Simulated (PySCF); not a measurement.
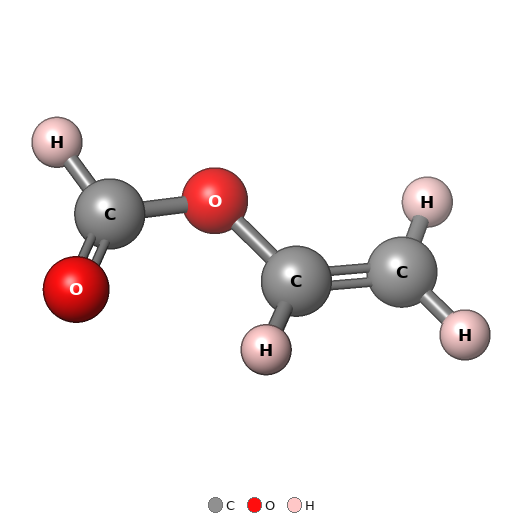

Orthographic view. Atoms fade into the background with distance from the viewer. The geometry was computed by an optimisation with GFN2-xTB. No frequency run is at hand to confirm it as a minimum.

### Write the InChI string.

InChI=1S/C3H4O2/c1-2-5-3-4/h2-3H,1H2

The TDDFT CAM-B3LYP/def2-SVPD run behind this (9 atoms in its input) needed 14 s of wall time on one thread (processor not recorded).
